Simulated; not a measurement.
# Run report: SiHS (charge +1), geometry relaxation

SiHS, charge +1, computed with RHF-MP2, frozen core/def2-TZVP.

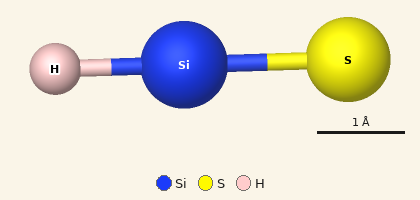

Figure 1. The input geometry (ball-and-stick view, seen at an oblique angle). Bond lengths as drawn: H–Si 1.50 Å and S–Si 1.91 Å.

Results in brief

```tsv
quantity	value
outcome	converged
total energy	−18694.2691 eV
mean-field energy	−18687.3113 eV
largest force (length of the vector) at the end	under 0.001 eV/Å
hardware	1 thread of Intel Xeon @ 2.50GHz (Skylake/Cascade Lake), 16 GiB of memory available, shared host
wall time	14 s
peak memory	0.14 GiB
```

Input
```yaml
crystal:
  periodic: [false, false, false]
  atoms:
    - { symbol: Si, position_ang: [-0.010664, -0.134223, -0.020571] }
    - { symbol: S, position_ang: [0.138606, 1.744306, 0.267261] }
    - { symbol: H, position_ang: [-0.127932, -1.610083, -0.2467] }
total_charge: 1
basis:
  gaussian: { orbitals: def2-TZVP }
hamiltonian:
  xc: hf
output:
  forces: true
correlation:
  method: mp2
relax:
  f_tol: 0.003
  max_steps: 120
```

Launch command:
```bash
dft run input.yaml --threads 1 --pin off --max-ram 2560MiB --backend cpu --events-out ev --progress --plain --runs-dir out
```

The program's output
```
The last accepted step is kept in [file] (removed where the run ends without a failure and the disk answers)
Engine: dft, x86_64-unknown-linux-gnu
Functional definition: HF
  exchange = exact_x
  correlation = 0
these checks for a lower state are left out or cut short: cluster_reference
537 factors; integrals over basis functions are off by at most 3.1e-4 eV
mean field evaluation 1: about -18683.9223 eV, gradient 3.1e1 eV
mean field evaluation 2: about -18683.9227 eV, gradient 3.1e1 eV
mean field evaluation 4: about -18687.2370 eV, gradient 2.5e0 eV
mean field evaluation 8: about -18687.2705 eV, gradient 1.4e-4 eV
mean field -18687.27051317 eV, -686.7445246719 hartree, gradient 2.0e-6 eV, S^2 0.000000; 0 other end points of the search recorded, 0 dependent functions left out
10 core orbitals not correlated: weight in the atoms' cores, before any rotation towards them, 1.000 or more for the frozen orbitals, at most 0.000 for the correlated occupied ones
reference -18687.27051317 eV, -686.7445246719 hartree; 5, 5 occupied and 65, 65 virtual orbitals, 537 factors
second order -6.98813736 eV of doubles, -0.00000000 eV of singles
the calculation of the forces begins
relax step   1: F+E_penalty+E_count = -18694.25865053 eV  Δ(F+E_penalty+E_count) = +0.000e0 eV  max|allowed force component| = 5.108e-1 eV/Å  Δτ_max = 0.0000 Å  (50 SCF iters, accepted)
these checks for a lower state are left out or cut short: starts, cluster_reference, orbital_swaps, neighbouring_geometries, increment
537 factors; integrals over basis functions are off by at most 3.1e-4 eV
mean field evaluation 16: about -18687.3131 eV, gradient 3.3e-3 eV
mean field -18687.31391675 eV, -686.7461197242 hartree, gradient 1.7e-6 eV, S^2 0.000000; 0 other end points of the search recorded, 0 dependent functions left out
10 core orbitals not correlated: weight in the atoms' cores, before any rotation towards them, 1.000 or more for the frozen orbitals, at most 0.000 for the correlated occupied ones
reference -18687.31391675 eV, -686.7461197242 hartree; 5, 5 occupied and 65, 65 virtual orbitals, 537 factors
second order -6.95465352 eV of doubles, -0.00000000 eV of singles
the calculation of the forces begins
relax step   2: F+E_penalty+E_count = -18694.26857027 eV  Δ(F+E_penalty+E_count) = -9.920e-3 eV  max|allowed force component| = 2.191e-1 eV/Å  Δτ_max = 0.0196 Å  (40 SCF iters, accepted)
these checks for a lower state are left out or cut short: starts, cluster_reference, orbital_swaps, neighbouring_geometries, increment
537 factors; integrals over basis functions are off by at most 3.1e-4 eV
mean field evaluation 32: about -18687.3112 eV, gradient 1.6e-6 eV
mean field -18687.31120007 eV, -686.7460198882 hartree, gradient 1.6e-6 eV, S^2 0.000000; 0 other end points of the search recorded, 0 dependent functions left out
10 core orbitals not correlated: weight in the atoms' cores, before any rotation towards them, 1.000 or more for the frozen orbitals, at most 0.000 for the correlated occupied ones
reference -18687.31120007 eV, -686.7460198882 hartree; 5, 5 occupied and 65, 65 virtual orbitals, 537 factors
second order -6.95787627 eV of doubles, -0.00000000 eV of singles
the calculation of the forces begins
relax step   3: F+E_penalty+E_count = -18694.26907635 eV  Δ(F+E_penalty+E_count) = -5.061e-4 eV  max|allowed force component| = 6.557e-3 eV/Å  Δτ_max = 0.0033 Å  (41 SCF iters, accepted)
these checks for a lower state are left out or cut short: starts, cluster_reference, orbital_swaps, neighbouring_geometries, increment
537 factors; integrals over basis functions are off by at most 3.1e-4 eV
mean field -18687.31125703 eV, -686.7460219812 hartree, gradient 4.6e-6 eV, S^2 0.000000; 0 other end points of the search recorded, 0 dependent functions left out
10 core orbitals not correlated: weight in the atoms' cores, before any rotation towards them, 1.000 or more for the frozen orbitals, at most 0.000 for the correlated occupied ones
reference -18687.31125703 eV, -686.7460219812 hartree; 5, 5 occupied and 65, 65 virtual orbitals, 537 factors
second order -6.95781987 eV of doubles, -0.00000000 eV of singles
the calculation of the forces begins
relax step   4: F+E_penalty+E_count = -18694.26907690 eV  Δ(F+E_penalty+E_count) = -5.524e-7 eV  max|allowed force component| = 7.565e-6 eV/Å  Δτ_max = 0.0001 Å  (26 SCF iters, accepted)
```

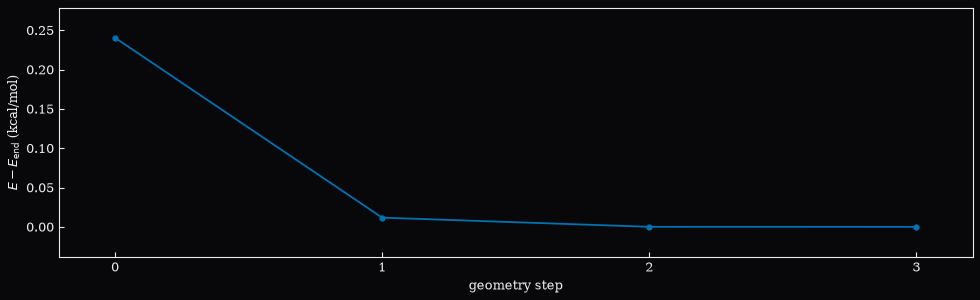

Figure 2. Progress of the relaxation, step by step (the first geometry is step 0 here and step 1 in the log).

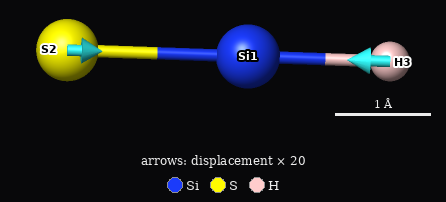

Figure 3. The starting structure with the displacements as teal arrows, magnified 20 times (ball-and-stick view, seen at a tilt). The two geometries are laid on each other by the best rigid fit. The atom that moves furthest after the best rigid fit is H3 (0.023 Å). Largest moves by element: H 0.023 Å, S 0.019 Å, Si 0.004 Å. Distances before and after: Si1–H3 1.498 → 1.471 Å, Si1–S2 1.906 → 1.892 Å. After 3 geometry steps the energy has fallen by 0.24 kcal/mol. The largest force component goes from 0.51 to under 0.0001 eV/Å. (Atoms are counted from 1 in the order of the input.)

```
these checks for a lower state are left out or cut short: cluster_reference
537 factors; integrals over basis functions are off by at most 3.1e-4 eV
mean field -18687.31125703 eV, -686.7460219812 hartree, gradient 4.6e-6 eV, S^2 0.000000; 1 other end points of the search recorded, 0 dependent functions left out
10 core orbitals not correlated: weight in the atoms' cores, before any rotation towards them, 1.000 or more for the frozen orbitals, at most 0.000 for the correlated occupied ones
reference -18687.31125703 eV, -686.7460219812 hartree; 5, 5 occupied and 65, 65 virtual orbitals, 537 factors
second order -6.95781987 eV of doubles, -0.00000000 eV of singles
the calculation of the forces begins
Total energy: -18694.26907690 eV, -687.0017171453 hartree
Atom 0 at    -0.010977    -0.138157    -0.021174 Å, force     0.000000     0.000004     0.000001 eV/Å
Atom 1 at     0.137136     1.725803     0.264426 Å, force    -0.000001    -0.000008    -0.000001 eV/Å
Atom 2 at    -0.126149    -1.587647    -0.243262 Å, force     0.000000     0.000004     0.000001 eV/Å
Dipole moment:    -0.069639    -0.876403    -0.134283 e Å
Checks for a lower state left out: cluster_reference
```

Trajectory as extended XYZ (Å, eV, eV/Å), 4 frames, from step=1 to step=4
```
3
Properties=species:S:1:pos:R:3:forces:R:3 step=1 energy=-18694.25865
Si   -0.0107   -0.1342   -0.0206    0.0030   0.0381   0.0058
S     0.1386    1.7443    0.2673   -0.0406  -0.5108  -0.0783
H    -0.1279   -1.6101   -0.2467    0.0376   0.4727   0.0724
3
Properties=species:S:1:pos:R:3:forces:R:3 step=2 energy=-18694.26857
Si   -0.0107   -0.1352   -0.0207   -0.0174  -0.2191  -0.0336
S     0.1371    1.7260    0.2645    0.0082   0.1037   0.0159
H    -0.1264   -1.5908   -0.2437    0.0092   0.1154   0.0177
3
Properties=species:S:1:pos:R:3:forces:R:3 step=3 energy=-18694.26908
Si   -0.0110   -0.1382   -0.0212    0.0005   0.0066   0.0010
S     0.1371    1.7258    0.2644   -0.0002  -0.0024  -0.0004
H    -0.1261   -1.5875   -0.2432   -0.0003  -0.0041  -0.0006
3
Properties=species:S:1:pos:R:3:forces:R:3 step=4 energy=-18694.26908
Si   -0.0110   -0.1382   -0.0212    0.0000   0.0000   0.0000
S     0.1371    1.7258    0.2644    0.0000   0.0000   0.0000
H    -0.1261   -1.5876   -0.2433    0.0000   0.0000   0.0000
```
